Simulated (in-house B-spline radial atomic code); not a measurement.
# Po²⁸⁺: excited configurations in jj coupling

How much energy does it take to promote electrons of Po²⁸⁺ to other shells? Each configuration is solved by itself and compared with the reference.

Method: Dirac-Hartree-Fock, average of configuration, Fermi nucleus, basis-set limit. Code: in-house B-spline radial atomic code version 1.

## Step 1: The atom as given

- element: polonium (Z = 84)
- charge: +28
- electrons: 56
- configuration: 1s2 2s2 2p6 3s2 3p6 3d10 4s2 4p6 4d10 4f-6 4f+4
- Hamiltonian: Dirac-Coulomb
- nucleus: Fermi, rms radius 5.563 fm

In configurations, a minus sign after the shell means j = l − 1/2 and a plus sign j = l + 1/2; the count of electrons follows.

Settings, as recorded:

```ini
Z = 84
electrons = 56.0
configuration = 1s2 2s2 2p6 3s2 3p6 3d10 4s2 4p6 4d10 4f-6 4f+4
hamiltonian = dirac
method = hf
spin_polarised = False
nucleus = fermi
rms_radius = 5.5628
mass_number = 209
atomic_mass = 208.982430361
speed_of_light = 137.035999084
```

This reference run was done before. Its total energy is -21867.167031 hartree, and its levels are (the highest eight at most):

```csv
orbital,occupation,energy (eV),<r> (bohr)
3d5/2,6,-3580.09,0.1566
4s1/2,2,-1827.95,0.3629
4p1/2,2,-1693.69,0.3621
4p3/2,4,-1540.12,0.3917
4d3/2,4,-1323.16,0.3883
4d5/2,6,-1285.05,0.3981
4f5/2,6,-1008.68,0.3826
4f7/2,4,-998.22,0.3873
```

## Step 2: Run with 1s2 2s2 2p6 3s2 3p6 3d10 4s2 4p6 4d10 4f-1 4f+8 8s1

Settings: those of step 1 with these lines changed.

```diff
@@ -2,3 +2,3 @@
 electrons = 56.0
-configuration = 1s2 2s2 2p6 3s2 3p6 3d10 4s2 4p6 4d10 4f-6 4f+4
+configuration = 1s2 2s2 2p6 3s2 3p6 3d10 4s2 4p6 4d10 4f-1 4f+8 8s1
 hamiltonian = dirac
```

Main fields of the result record, rounded:

```text
status: converged
iterations: 9
energy [hartree]: {"total": -21838.8883025, "kinetic": 25669.0645486, "nuclear": -53560.5504821, "coulomb": 6414.38362097, "exact_exchange": -361.785989951}
breit [hartree]: {"gaunt": 29.94582, "retardation": -3.165701, "frequency_dependence": -0.6352229}
qed [hartree]: {"self_energy": 23.0999, "uehling": -5.059813, "wichmann_kroll": 0.240592}
total_with_corrections [hartree]: -21794.428428
orbitals [hartree, bohr; first row names the columns]:
  - ["name", "occ", "eps", "<r>"]
  - ["1s1/2", 2.0, -3478.812, 0.015538]
  - ["2s1/2", 2.0, -661.17336, 0.064637]
  - ["2p1/2", 2.0, -635.79044, 0.052976]
  - ["2p3/2", 4.0, -545.36766, 0.062105]
  - ["3s1/2", 2.0, -188.28413, 0.16752]
  - ["3p1/2", 2.0, -176.77919, 0.15824]
  - ["3p3/2", 4.0, -156.29435, 0.1747]
  - ["3d3/2", 4.0, -137.68583, 0.15139]
  - ["3d5/2", 6.0, -133.70698, 0.15673]
  - ["4s1/2", 2.0, -68.754123, 0.36141]
  - ["4p1/2", 2.0, -63.514583, 0.36066]
  - ["4p3/2", 4.0, -58.23341, 0.38936]
  - ["4d3/2", 4.0, -49.570405, 0.38656]
  - ["4d5/2", 6.0, -49.046969, 0.39437]
  - ["4f5/2", 1.0, -38.446371, 0.3783]
  - ["4f7/2", 8.0, -38.377793, 0.38166]
  - ["8s1/2", 1.0, -9.4759863, 2.304]
sum_r [bohr^k]: {"-1": 637.6965, "1": 16.06065, "2": 11.02282}
energy_minus_base [hartree]: 28.2787281
energy_minus_base_with_corrections [hartree]: 28.254296
```

It took 1.5 s on 1 thread, shared host.

energy_minus_base is the energy less that of the reference run.

## Step 3: Run with 1s2 2s2 2p6 3s2 3p6 3d10 4s2 4p6 4d10 4f-6 4f+3 6s1

Settings: those of step 2 with these lines changed.

```diff
@@ -2,3 +2,3 @@
 electrons = 56.0
-configuration = 1s2 2s2 2p6 3s2 3p6 3d10 4s2 4p6 4d10 4f-1 4f+8 8s1
+configuration = 1s2 2s2 2p6 3s2 3p6 3d10 4s2 4p6 4d10 4f-6 4f+3 6s1
 hamiltonian = dirac
```

From the record:

```text
status: converged
iterations: 9
energy [hartree]: {"total": -21850.0932756, "kinetic": 25684.5769009, "nuclear": -53617.651976, "coulomb": 6443.5180013, "exact_exchange": -360.536201785}
breit [hartree]: {"gaunt": 29.99549, "retardation": -3.166698, "frequency_dependence": -0.6344914}
qed [hartree]: {"self_energy": 23.10318, "uehling": -5.061547, "wichmann_kroll": 0.2406706}
total_with_corrections [hartree]: -21805.5823512
orbitals [hartree, bohr; first row names the columns]:
  - ["name", "occ", "eps", "<r>"]
  - ["1s1/2", 2.0, -3478.1675, 0.015538]
  - ["2s1/2", 2.0, -660.54902, 0.064637]
  - ["2p1/2", 2.0, -635.16535, 0.052979]
  - ["2p3/2", 4.0, -544.73347, 0.062104]
  - ["3s1/2", 2.0, -187.70202, 0.16754]
  - ["3p1/2", 2.0, -176.38468, 0.15841]
  - ["3p3/2", 4.0, -155.59372, 0.17464]
  - ["3d3/2", 4.0, -137.44702, 0.15185]
  - ["3d5/2", 6.0, -132.8642, 0.15648]
  - ["4s1/2", 2.0, -68.260975, 0.36158]
  - ["4p1/2", 2.0, -63.336566, 0.36068]
  - ["4p3/2", 4.0, -57.597892, 0.38989]
  - ["4d3/2", 4.0, -49.670791, 0.38585]
  - ["4d5/2", 6.0, -48.170558, 0.39567]
  - ["4f5/2", 6.0, -38.153276, 0.37831]
  - ["4f7/2", 3.0, -37.731422, 0.38296]
  - ["6s1/2", 1.0, -19.485285, 1.1292]
sum_r [bohr^k]: {"-1": 638.3763, "1": 14.88091, "2": 6.532256}
energy_minus_base [hartree]: 17.073755
energy_minus_base_with_corrections [hartree]: 17.1003728
```

It took 1.3 s on 1 thread, shared host.

## Step 4: 1s2 2s2 2p6 3s2 3p6 3d10 4s2 4p6 4d-4 4d+5 4f-2 4f+8 7f+1

Settings: those of step 3 with these lines changed.

```diff
@@ -2,3 +2,3 @@
 electrons = 56.0
-configuration = 1s2 2s2 2p6 3s2 3p6 3d10 4s2 4p6 4d10 4f-6 4f+3 6s1
+configuration = 1s2 2s2 2p6 3s2 3p6 3d10 4s2 4p6 4d-4 4d+5 4f-2 4f+8 7f+1
 hamiltonian = dirac
```

From the record:

```text
status: converged
iterations: 9
energy [hartree]: {"total": -21828.6785385, "kinetic": 25657.8149388, "nuclear": -53545.0133014, "coulomb": 6417.5013058, "exact_exchange": -358.981481792}
breit [hartree]: {"gaunt": 29.91094, "retardation": -3.159493, "frequency_dependence": -0.6347805}
qed [hartree]: {"self_energy": 23.09367, "uehling": -5.059069, "wichmann_kroll": 0.2405585}
total_with_corrections [hartree]: -21784.2524278
orbitals [hartree, bohr; first row names the columns]:
  - ["name", "occ", "eps", "<r>"]
  - ["1s1/2", 2.0, -3478.9816, 0.015538]
  - ["2s1/2", 2.0, -661.23943, 0.064629]
  - ["2p1/2", 2.0, -635.90615, 0.052969]
  - ["2p3/2", 4.0, -545.4254, 0.062092]
  - ["3s1/2", 2.0, -188.12719, 0.16749]
  - ["3p1/2", 2.0, -176.66819, 0.15822]
  - ["3p3/2", 4.0, -156.12579, 0.17464]
  - ["3d3/2", 4.0, -137.62554, 0.15139]
  - ["3d5/2", 6.0, -133.52965, 0.15686]
  - ["4s1/2", 2.0, -68.567985, 0.36161]
  - ["4p1/2", 2.0, -63.425449, 0.36081]
  - ["4p3/2", 4.0, -57.991103, 0.3897]
  - ["4d3/2", 4.0, -49.553615, 0.38663]
  - ["4d5/2", 5.0, -48.905491, 0.39453]
  - ["4f5/2", 2.0, -38.328222, 0.37886]
  - ["4f7/2", 8.0, -38.146372, 0.38231]
  - ["7f7/2", 1.0, -9.9081527, 1.9932]
sum_r [bohr^k]: {"-1": 637.5116, "1": 15.74353, "2": 9.60184}
energy_minus_base [hartree]: 38.4884921
energy_minus_base_with_corrections [hartree]: 38.4302963
```

Wall time 1.4 s (1 thread, shared host).

## Step 5: Configuration 1s2 2s2 2p6 3s2 3p6 3d10 4s2 4p6 4d10 4f-3 4f+6 7p-1

Settings: those of step 4 with these lines changed.

```diff
@@ -2,3 +2,3 @@
 electrons = 56.0
-configuration = 1s2 2s2 2p6 3s2 3p6 3d10 4s2 4p6 4d-4 4d+5 4f-2 4f+8 7f+1
+configuration = 1s2 2s2 2p6 3s2 3p6 3d10 4s2 4p6 4d10 4f-3 4f+6 7p-1
 hamiltonian = dirac
```

From the record:

```text
status: converged
iterations: 9
energy [hartree]: {"total": -21842.2489595, "kinetic": 25673.8684026, "nuclear": -53579.8118809, "coulomb": 6422.28010381, "exact_exchange": -358.585584946}
breit [hartree]: {"gaunt": 29.96168, "retardation": -3.166558, "frequency_dependence": -0.6348679}
qed [hartree]: {"self_energy": 23.09416, "uehling": -5.059015, "wichmann_kroll": 0.2405579}
total_with_corrections [hartree]: -21797.778712
orbitals [hartree, bohr; first row names the columns]:
  - ["name", "occ", "eps", "<r>"]
  - ["1s1/2", 2.0, -3478.5724, 0.015538]
  - ["2s1/2", 2.0, -660.94437, 0.064638]
  - ["2p1/2", 2.0, -635.56881, 0.052977]
  - ["2p3/2", 4.0, -545.13732, 0.062105]
  - ["3s1/2", 2.0, -188.0724, 0.16754]
  - ["3p1/2", 2.0, -176.65181, 0.1583]
  - ["3p3/2", 4.0, -156.03847, 0.17468]
  - ["3d3/2", 4.0, -137.61722, 0.15157]
  - ["3d5/2", 6.0, -133.39495, 0.15663]
  - ["4s1/2", 2.0, -68.572947, 0.36151]
  - ["4p1/2", 2.0, -63.470968, 0.3606]
  - ["4p3/2", 4.0, -57.99913, 0.38955]
  - ["4d3/2", 4.0, -49.633893, 0.38624]
  - ["4d5/2", 6.0, -48.71716, 0.39486]
  - ["4f5/2", 3.0, -38.352132, 0.37824]
  - ["4f7/2", 6.0, -38.140911, 0.38212]
  - ["7p1/2", 1.0, -12.568373, 1.7096]
sum_r [bohr^k]: {"-1": 637.9258, "1": 15.46466, "2": 8.374421}
energy_minus_base [hartree]: 24.9180711
energy_minus_base_with_corrections [hartree]: 24.904012
```

Wall time 1.4 s (1 thread, shared host).

## Step 6: The excitation energies

| net move | configuration | energy above the reference (eV) | with Breit, QED, recoil (eV) | largest <r> (bohr) |
| --- | --- | --- | --- | --- |
| 4f7/2 → 6s | 1s2 2s2 2p6 3s2 3p6 3d10 4s2 4p6 4d10 4f-6 4f+3 6s1 | 464.60 | 465.32 | 1.13 |
| 3×4f5/2 → 2×4f7/2, 7p1/2 | 1s2 2s2 2p6 3s2 3p6 3d10 4s2 4p6 4d10 4f-3 4f+6 7p-1 | 678.06 | 677.67 | 1.71 |
| 5×4f5/2 → 4×4f7/2, 8s | 1s2 2s2 2p6 3s2 3p6 3d10 4s2 4p6 4d10 4f-1 4f+8 8s1 | 769.50 | 768.84 | 2.30 |
| 4d5/2, 4×4f5/2 → 4×4f7/2, 7f7/2 | 1s2 2s2 2p6 3s2 3p6 3d10 4s2 4p6 4d-4 4d+5 4f-2 4f+8 7f+1 | 1047.33 | 1045.74 | 1.99 |

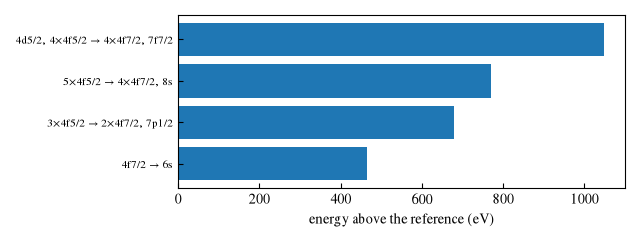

The configurations in order of energy, labelled by the net move of electrons.

What this shows: The lowest of them is 4f7/2 → 6s at 464.60 eV and the highest 4d5/2, 4×4f5/2 → 4×4f7/2, 7f7/2 at 1047.33 eV. Koopmans' estimate of the ionisation threshold is 998.22 eV; 1 configuration exceeds it by over 2 % and could autoionise. These are averages over configurations, without correlation, not spectroscopic levels.
